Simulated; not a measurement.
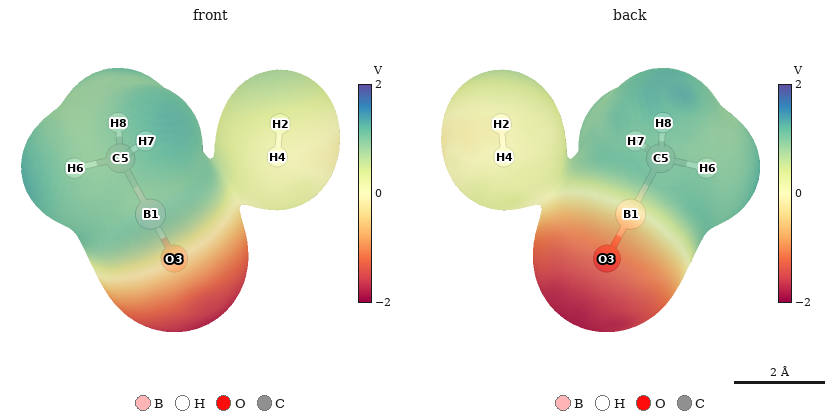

The picture shows: CH3BO···H2. The molecular electrostatic potential painted on the density surface at 0.002 e/bohr³, seen from the front and from behind; the colour scale runs from red (negative) to blue (positive).

Method: RKS BLYP/def2-SVPD.

```xyz
8

B     0.2623   -1.0537    0.2711
H     0.0339    1.1741   -2.5149
O     0.6313   -1.9931   -0.4122
H     0.2443    0.4386   -2.5451
C    -0.2037    0.1313    1.1359
H    -0.2380   -0.1499    2.2057
H     0.4858    0.9905    1.0264
H    -1.2158    0.4625    0.8331
```

Question: Where is the surface potential most negative and most positive?

Answer: The most negative region (about −1.8 V) lies over O3, the most positive (about +1.3 V) over H6, H7 and H8. O3 is a likely acceptor of a hydrogen bond.

The BLYP/def2-SVPD relaxation behind this (8 atoms in its input) needed 5.5 s (wall time) on 2 threads of AMD EPYC 9B45 (Zen 5), with a peak memory of 0.18 GiB. The host was shared, so the time is rough. The program was a development build.
